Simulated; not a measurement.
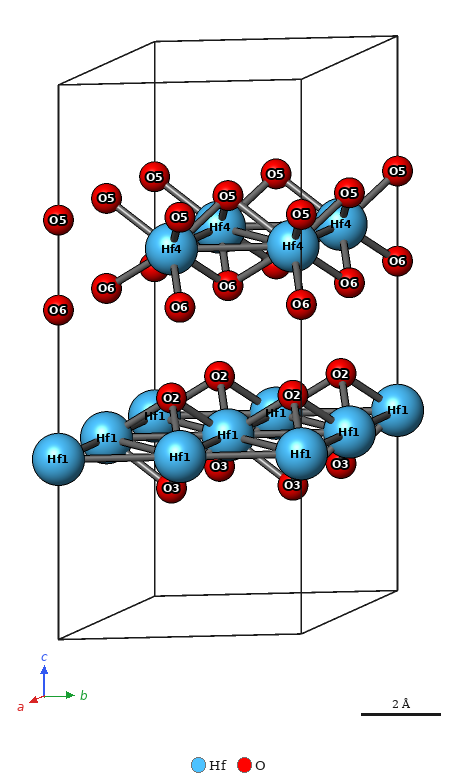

The structure (ball-and-stick view of the 2 × 2 repeat of the cell, with the vacuum cut short, seen slightly off an axis; atoms are numbered from 1 in the order of the input).

# Run report: HfO₂, single-point calculation

The run: single-point calculation of HfO₂ (slab, 6 atoms in the cell). Method and program: DFT, PBE, dispersion d3bj, plane waves, PAW, PAW set soft_1.

## The input
```yaml
crystal:
  lattice:
    - [3.1091090363, 0.0, 0.0]
    - [-1.5545545182, 2.6925674086, 0.0]
    - [0.0, 0.0, 22.163667776]
  atoms:
    - { symbol: Hf, position: [0.0, 0.0, 0.2556398608] }
    - { symbol: O, position: [0.3333333333, 0.6666666667, 0.3082447344] }
    - { symbol: O, position: [0.3333333333, 0.6666666667, 0.2030349871] }
    - { symbol: Hf, position: [1.3333333333, 1.6666666667, 0.4826706004] }
    - { symbol: O, position: [1.0, 1.0, 0.5352754741] }
    - { symbol: O, position: [1.0, 1.0, 0.4300657267] }
basis:
  ecutwfc: 420
kpoints:
  mp_grid: { grid: [9, 9, 1] }
hamiltonian:
  xc: pbe
  pseudopotentials: { kind: paw, paw: { folder: soft_1 } }
  dispersion: d3bj
scf:
  occupations: { method: gaussian, width: 0.05 }
  max_iter: 75
output:
  forces: true
  eigenvalues: true
efield:
  axis: 3
  dipole_correction: true
  ramp_width: 0.04
magnetization:
  spin_polarized: "yes please"
```

Hardware: 1 thread of Arm Neoverse N1, 98 GiB of memory available, shared host.

Command:
```bash
dft run input.yaml --threads 1 --pin off --max-ram 3072MiB --backend cpu --events-out ev --progress --plain --runs-dir out
```

## Log
```
Error: YAML parse error: error: line 32 column 19: invalid boolean (strict mode expects true/false)
  --> <input>:32:19
   |
30 |   ramp_width: 0.04
31 | magnetization:
32 |   spin_polarized: "yes please"
   |                   ^ invalid boolean (strict mode expects true/false)
```

## What the run reported

```csv
quantity,value
outcome,refused by the program
```

## Diagnosis

The input was spoiled on purpose: a value of the wrong type (`magnetization.spin_polarized`). The program refused the input: “YAML parse error: error: line 32 column 19: invalid boolean (strict mode expects true/false) --> <input>:32:19 | 30 | ramp_width: 0.04 31 | magnetization: 32 | spin_polarized: "yes please" | ^ invalid boolean (strict mode expects true/false)”

Time and hardware: the run behind this (6 atoms in its input) lasted 0.04 s of wall time on one thread of Arm Neoverse N1. The machine was shared, and the program was a development build.
